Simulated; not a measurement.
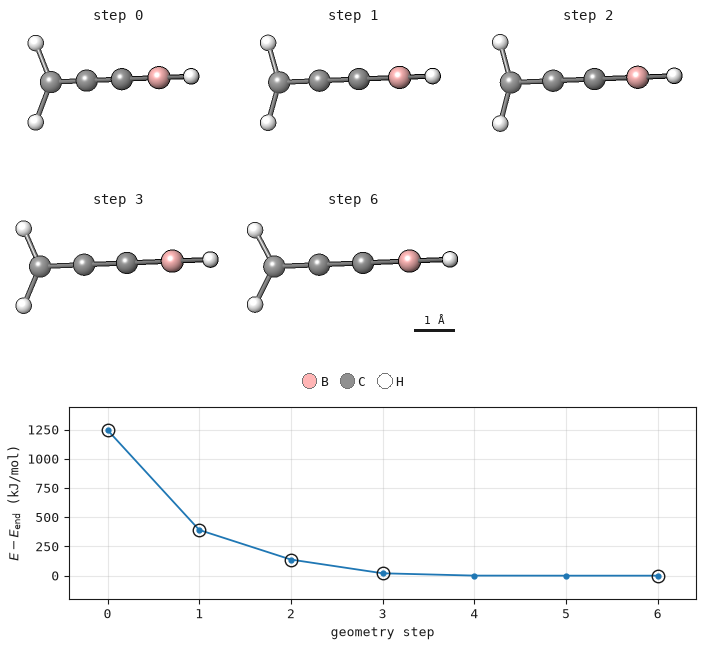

Frames of a relaxation of C3H3B, marked on the history of the run. The picture is a ball-and-stick view, seen at a tilt.



Theory: RKS PBE-D4/def2-SVP. Settings: force threshold 0.03 eV/Å; at most 250 steps.

Question: What happens along the run?

Answer: Over 6 geometry steps the energy falls by 1246.7 kJ/mol. The largest force component goes from 35 to 0.0052 eV/Å. The largest move after the best rigid fit is that of an H atom, 0.70 Å. By element the largest moves are H 0.70 Å, B 0.46 Å, C 0.34 Å. Near-neighbour distances that change, for instance: B–C 2.133 → 2.671 Å, C–C 2.093 → 2.620 Å, B–C 1.098 → 1.375 Å, C–C 1.058 → 1.324 Å. Bond angles that change, for instance: H–C–H 131.9° → 118.0°, C–C–H 114.0° → 121.0°. From step 0 to 1: a C atom moves most (0.20 Å), energy −855.4 kJ/mol. From step 1 to 2: an H atom moves most (0.20 Å), energy −253.5 kJ/mol. From step 2 to 3: H atoms move most (0.20 Å), energy −117.4 kJ/mol. From step 3 to 6: an H atom moves most (0.13 Å), energy −20.4 kJ/mol.

```csv
step,"E − E(0), kJ/mol","largest force component, eV/Å"
0,0.00,34.9687
1,-855.35,9.2976
2,-1108.84,3.7531
3,-1226.24,1.9273
4,-1246.08,0.4397
5,-1246.64,0.0779
6,-1246.67,0.0052
```

The run behind this (7 atoms in its input) needed 5.5 s of wall time on 2 threads of Arm Neoverse V2. The command was `dft run in.yaml --threads 2 --pin off --events-out ev --progress --plain --max-ram 4352MiB`. The host was shared, so the time is rough. The program was a development build.
